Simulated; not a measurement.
# GeCl₂: crystal structure

GeCl₂ (space group Fm3̄m, No. 225), a = 6.413 Å. The picture shows the structure after relaxing cell and atoms with LDA.

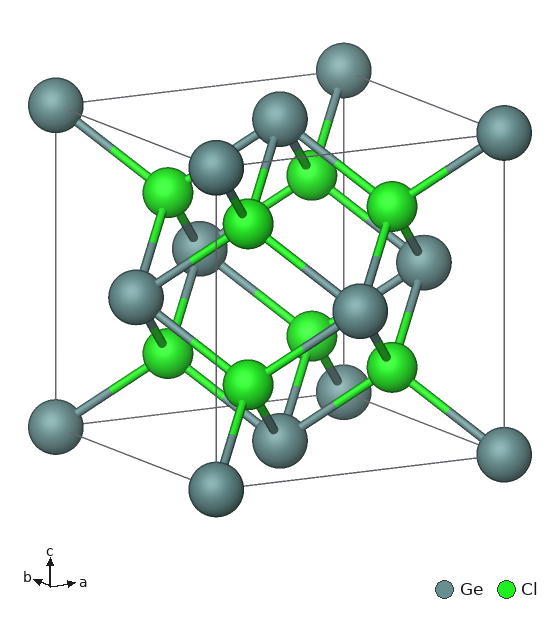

The picture shows more atoms than one cell owns: a corner is shared by eight cells, an edge by four and a face by two. That gives:

```
element        place  drawn  share of each  atoms
     Ge  at a corner      8            1/8      1
     Ge    on a face      6            1/2      3
     Cl       inside      8              1      8
```

So the cell holds 4 Ge and 8 Cl, which is four formula units of GeCl₂.

Its volume is 263.79 Å³ and the atoms in it weigh 574.12 u, so the density is 574.12 × 1.6605 / 263.79 = 3.61 g/cm³.

This arrangement was built for the calculation; it isn't taken from a measured crystal.

Cost of the run (cell relaxation, LDA, GeCl2, 3 atoms, k-mesh 8×8×8, cutoff 420 eV): 0.93 s of wall time on 8 threads of Intel Xeon Platinum 8488C (Sapphire Rapids), shared host.
